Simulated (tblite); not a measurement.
**Geometry relaxation of C₂F₃ (charge +1)**

C₂F₃, charge +1, SMILES FC(F)=C=[F+], computed with GFN2-xTB geometry optimisation, gas phase (tblite 0.8.0).

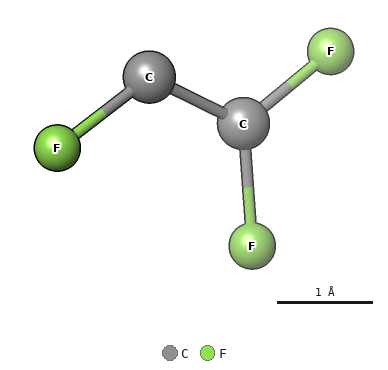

Fig. 1: The input geometry (ball-and-stick view, seen at a tilt).

Input file
```
{"job": {"kind": "relax", "xc": "GFN2-xTB", "basis": "xTB"}, "charge": 1, "multiplicity": 1}
C     -0.646200    -0.032900     0.004400
F     -1.414200    -0.101400    -1.089100
C      0.683000     0.020500    -0.020800
F      1.351700     0.018800    -1.157300
F      1.402200     0.107600     1.063900
```

The first line tells a small driver script what to run in tblite; the rest is the geometry in Å.

Run as:
```bash
OMP_NUM_THREADS=1 python <driver script> task.json out
```

Output
```
step      E/eV     max force
  0    -482.34061    6.003
  1    -482.74224    5.063
  2    -482.99739    1.595
  3    -483.13175    1.643
  4    -483.21177    0.875
  5    -483.22626    0.447
  6    -483.23409    0.364
  7    -483.26044    0.592
  8    -483.29000    0.773
  9    -483.32282    0.823
 10    -483.35294    0.491
 11    -483.36741    0.424
 12    -483.37325    0.475
 13    -483.37541    0.353
 14    -483.37450    0.538
 15    -483.37773    0.096
 16    -483.37810    0.069
 17    -483.37873    0.079
 18    -483.37896    0.050
 19    -483.37915    0.050
 20    -483.37924    0.052
 21    -483.37971    0.119
 22    -483.38110    0.436
 23    -483.37239    1.637
 24    -483.38333    0.441
 25    -483.38533    0.433
 26    -483.31654    2.502
 27    -483.38039    0.510
 28    -483.38496    0.575
 29    -483.39406    0.506
 30    -483.39586    0.242
 31    -483.39668    0.187
 32    -483.39691    0.097
 33    -483.39701    0.017
 34    -483.39702    0.020
 35    -483.39704    0.016
 36    -483.39704    0.010
```

Trajectory as extended XYZ (Å, eV, eV/Å), 20 of the 37 frames kept, from step=0 to step=36
```
5
Properties=species:S:1:pos:R:3:forces:R:3 step=0 energy=-482.34061
C    -0.6462   -0.0329    0.0044   -1.5150  -0.1910  -5.8060
F    -1.4142   -0.1014   -1.0891    1.2400   0.1290   3.8670
C     0.6830    0.0205   -0.0208    1.7130   0.1820   2.1940
F     1.3517    0.0188   -1.1573   -1.0310   0.0050   1.1390
F     1.4022    0.1076    1.0639   -0.4080  -0.1250  -1.3930
5
Properties=species:S:1:pos:R:3:forces:R:3 step=2 energy=-482.99739
C    -0.6204   -0.0334   -0.1068    0.7740   0.0240  -1.3940
F    -1.4202   -0.1014   -1.0307   -1.3670  -0.0940   0.0670
C     0.6875    0.0226    0.0214    0.4690   0.0720   0.5670
F     1.3257    0.0190   -1.1303   -0.3420  -0.0090   0.2210
F     1.4039    0.1058    1.0475    0.4660   0.0080   0.5400
5
Properties=species:S:1:pos:R:3:forces:R:3 step=4 energy=-483.21177
C    -0.5640   -0.0316   -0.2226   -0.7390  -0.0310  -0.4670
F    -1.5033   -0.1071   -1.0090   -0.1080  -0.0070   0.4190
C     0.7062    0.0265    0.0650    0.2800   0.0360  -0.0100
F     1.3027    0.0188   -1.1121    0.5240   0.0070  -0.3210
F     1.4349    0.1060    1.0798    0.0420  -0.0050   0.3800
5
Properties=species:S:1:pos:R:3:forces:R:3 step=6 energy=-483.23409
C    -0.5623   -0.0311   -0.2505    0.1170   0.0210   0.0720
F    -1.5294   -0.1091   -0.9954   -0.1270  -0.0110   0.2410
C     0.7117    0.0281    0.0688   -0.0380   0.0050  -0.3370
F     1.3191    0.0192   -1.1175    0.3490   0.0150   0.1030
F     1.4375    0.1055    1.0958   -0.3020  -0.0300  -0.0780
5
Properties=species:S:1:pos:R:3:forces:R:3 step=8 energy=-483.29000
C    -0.5596   -0.0271   -0.2878    0.4850   0.0160  -0.0090
F    -1.6056   -0.1150   -0.9252    0.3350   0.0400   0.3730
C     0.7315    0.0333    0.0218   -0.2690  -0.0750  -0.5790
F     1.4278    0.0229   -1.1202   -0.1710   0.0330   0.7530
F     1.3825    0.0986    1.1126   -0.3790  -0.0150  -0.5370
5
Properties=species:S:1:pos:R:3:forces:R:3 step=9 energy=-483.32282
C    -0.5560   -0.0245   -0.3069    0.3710   0.0000  -0.2010
F    -1.6437   -0.1176   -0.8719    0.4340   0.0570   0.3770
C     0.7418    0.0351   -0.0197   -0.2340  -0.1080  -0.3970
F     1.4988    0.0260   -1.1096   -0.3310   0.0420   0.7520
F     1.3356    0.0936    1.1093   -0.2400   0.0090  -0.5310
5
Properties=species:S:1:pos:R:3:forces:R:3 step=11 energy=-483.36741
C    -0.5398   -0.0211   -0.3530   -0.3000  -0.0190  -0.2990
F    -1.6844   -0.1191   -0.7813    0.2670   0.0400   0.2070
C     0.7495    0.0325   -0.0811    0.0380  -0.0930   0.0660
F     1.5866    0.0325   -1.0712   -0.0080   0.0350   0.0330
F     1.2645    0.0878    1.0877    0.0030   0.0360  -0.0070
5
Properties=species:S:1:pos:R:3:forces:R:3 step=13 energy=-483.37541
C    -0.5350   -0.0188   -0.3965    0.2980   0.0520  -0.0160
F    -1.7042   -0.1186   -0.7160   -0.3480  -0.0340  -0.0490
C     0.7526    0.0254   -0.1170    0.0990  -0.0470   0.0700
F     1.6449    0.0388   -1.0467   -0.0090   0.0130  -0.1270
F     1.2183    0.0859    1.0774   -0.0400   0.0160   0.1220
5
Properties=species:S:1:pos:R:3:forces:R:3 step=15 energy=-483.37773
C    -0.5316   -0.0177   -0.4080    0.0320   0.0330  -0.0060
F    -1.7116   -0.1191   -0.7048   -0.0050  -0.0110   0.0140
C     0.7561    0.0237   -0.1207    0.0250  -0.0380   0.0250
F     1.6531    0.0399   -1.0446    0.0060   0.0080  -0.0950
F     1.2106    0.0858    1.0792   -0.0590   0.0090   0.0620
5
Properties=species:S:1:pos:R:3:forces:R:3 step=17 energy=-483.37873
C    -0.5280   -0.0143   -0.4210    0.0030   0.0390   0.0170
F    -1.7165   -0.1199   -0.6848    0.0760  -0.0180   0.0120
C     0.7602    0.0191   -0.1303    0.0080  -0.0090  -0.0230
F     1.6686    0.0421   -1.0432   -0.0450  -0.0060   0.0080
F     1.1922    0.0857    1.0805   -0.0410  -0.0060  -0.0150
5
Properties=species:S:1:pos:R:3:forces:R:3 step=19 energy=-483.37915
C    -0.5258   -0.0103   -0.4218    0.0100   0.0490   0.0060
F    -1.7136   -0.1215   -0.6807   -0.0120  -0.0320  -0.0050
C     0.7620    0.0164   -0.1325   -0.0130   0.0010  -0.0080
F     1.6688    0.0424   -1.0452    0.0030  -0.0090   0.0160
F     1.1852    0.0857    1.0813    0.0130  -0.0090  -0.0090
5
Properties=species:S:1:pos:R:3:forces:R:3 step=21 energy=-483.37971
C    -0.5239    0.0027   -0.4239   -0.0910   0.0620  -0.0450
F    -1.7116   -0.1285   -0.6729   -0.0320  -0.0390  -0.0040
C     0.7636    0.0128   -0.1377    0.0040  -0.0140   0.0490
F     1.6726    0.0416   -1.0448    0.0590  -0.0040  -0.0110
F     1.1758    0.0841    1.0804    0.0590  -0.0040   0.0110
5
Properties=species:S:1:pos:R:3:forces:R:3 step=23 energy=-483.37239
C    -0.5151    0.1358   -0.4446   -1.5580  -0.2460  -0.4390
F    -1.6937   -0.2016   -0.6127    0.9470   0.2890   0.1600
C     0.7723   -0.0202   -0.1753    0.0610  -0.0530   0.3740
F     1.7042    0.0310   -1.0374    0.2720   0.0270  -0.0350
F     1.1089    0.0675    1.0711    0.2780  -0.0170  -0.0600
5
Properties=species:S:1:pos:R:3:forces:R:3 step=25 energy=-483.38533
C    -0.5233    0.0735   -0.4291   -0.3810   0.0920  -0.1840
F    -1.6994   -0.1676   -0.6540   -0.0040  -0.0310   0.0180
C     0.7647   -0.0030   -0.1498    0.0620  -0.1050   0.1770
F     1.6803    0.0346   -1.0417    0.1670   0.0280  -0.0710
F     1.1544    0.0752    1.0757    0.1560   0.0160   0.0600
5
Properties=species:S:1:pos:R:3:forces:R:3 step=27 energy=-483.38039
C    -0.5229    0.0748   -0.4661   -0.2920   0.0050   0.1500
F    -1.7170   -0.1681   -0.6237    0.5080   0.0430   0.0100
C     0.7702   -0.0059   -0.1623   -0.2800  -0.0520   0.3670
F     1.7041    0.0373   -1.0289    0.1860   0.0060  -0.0760
F     1.1422    0.0746    1.0821   -0.1220  -0.0020  -0.4520
5
Properties=species:S:1:pos:R:3:forces:R:3 step=28 energy=-483.38496
C    -0.5273    0.0808   -0.4170   -0.5050   0.0750  -0.2650
F    -1.6968   -0.1704   -0.6708    0.0870  -0.0130   0.0420
C     0.7597   -0.0060   -0.1365    0.2630  -0.1030  -0.2990
F     1.6722    0.0331   -1.0458   -0.1090   0.0130   0.1190
F     1.1688    0.0751    1.0712    0.2630   0.0280   0.4030
5
Properties=species:S:1:pos:R:3:forces:R:3 step=30 energy=-483.39586
C    -0.5358    0.1338   -0.4309   -0.2090  -0.0250  -0.0360
F    -1.6911   -0.1981   -0.6685    0.2340   0.0450   0.0440
C     0.7575   -0.0202   -0.1371   -0.0340  -0.0260   0.0780
F     1.6684    0.0276   -1.0383    0.0230   0.0050  -0.0030
F     1.1776    0.0695    1.0759   -0.0130   0.0000  -0.0830
5
Properties=species:S:1:pos:R:3:forces:R:3 step=32 energy=-483.39691
C    -0.5404    0.1463   -0.4250    0.0880   0.0320   0.0260
F    -1.6823   -0.2029   -0.6793   -0.0620  -0.0300  -0.0130
C     0.7527   -0.0255   -0.1298    0.0060   0.0130   0.0010
F     1.6583    0.0258   -1.0391   -0.0110  -0.0070  -0.0030
F     1.1882    0.0690    1.0743   -0.0220  -0.0070  -0.0110
5
Properties=species:S:1:pos:R:3:forces:R:3 step=34 energy=-483.39702
C    -0.5399    0.1502   -0.4252   -0.0110  -0.0030  -0.0050
F    -1.6817   -0.2052   -0.6778    0.0190   0.0010   0.0060
C     0.7532   -0.0260   -0.1307    0.0000   0.0140  -0.0020
F     1.6590    0.0253   -1.0392   -0.0050  -0.0060   0.0010
F     1.1860    0.0683    1.0740   -0.0040  -0.0060   0.0000
5
Properties=species:S:1:pos:R:3:forces:R:3 step=36 energy=-483.39704
C    -0.5397    0.1517   -0.4261   -0.0090  -0.0020  -0.0040
F    -1.6811   -0.2060   -0.6760    0.0030   0.0010   0.0010
C     0.7533   -0.0255   -0.1317    0.0010   0.0050   0.0040
F     1.6599    0.0248   -1.0389    0.0030  -0.0020  -0.0020
F     1.1842    0.0676    1.0738    0.0010  -0.0020   0.0000
```

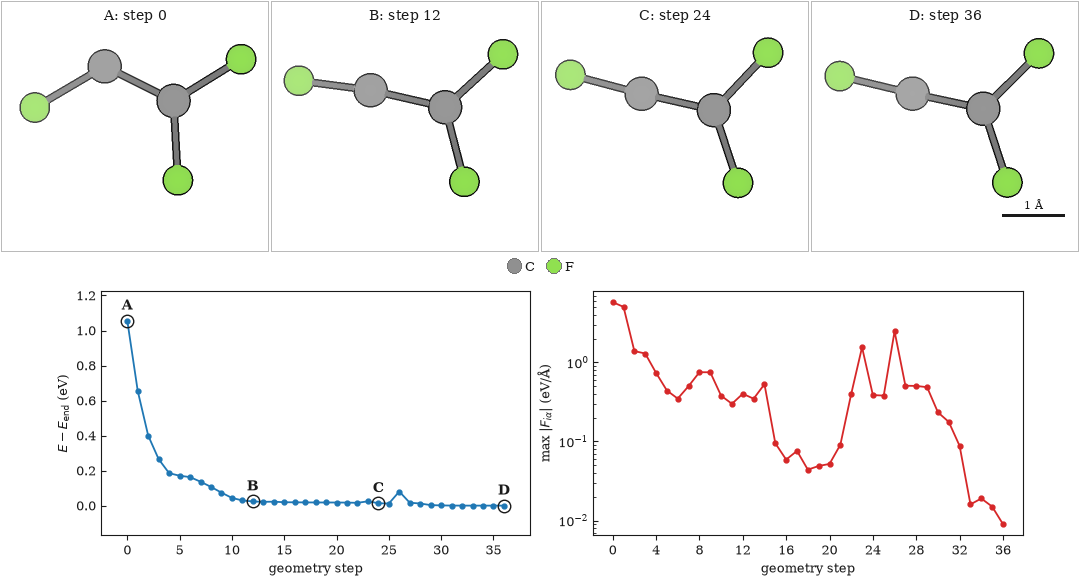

Fig. 2: Frames of the relaxation (ball-and-stick view, seen at a tilt) above the curves, on which the letters mark them (steps are counted from 0).

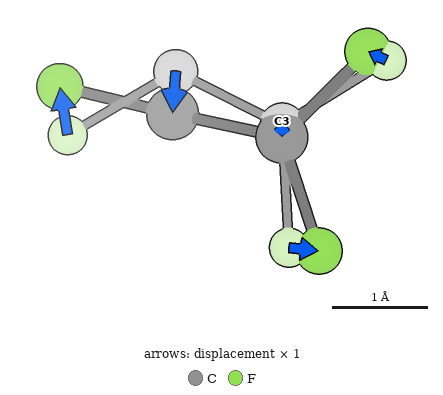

Fig. 3: Start (faint) and end (solid) with the displacements as blue arrows, at true length (ball-and-stick view, seen at a tilt). The two geometries are laid on each other by the best rigid fit. The atom that moves furthest after the best rigid fit is F2 (0.52 Å). Largest moves by element: F 0.52 Å, C 0.46 Å. Among the contacts that change: C1–F2 1.338 → 1.222 Å, C3–F4 1.319 → 1.284 Å, C3–F5 1.304 → 1.284 Å, C1–C3 1.331 → 1.338 Å. Among the angles that change: F2–C1–C3 124.1° → 155.4°. After 36 geometry steps the energy has fallen by 1.056 eV. The largest force component goes from 5.8 to 0.009 eV/Å. (Atoms are counted from 1 in the order of the input.)

Key numbers

```csv
quantity,value
outcome,converged
total energy,−483.3970 eV
hardware,"1 CPU thread, shared host"
peak memory,0.33 GiB
```

Run time: the GFN2-xTB geometry optimisation behind this (5 atoms in its input) took 0.08 s on one thread of Arm Neoverse V2. The machine was shared with other jobs.
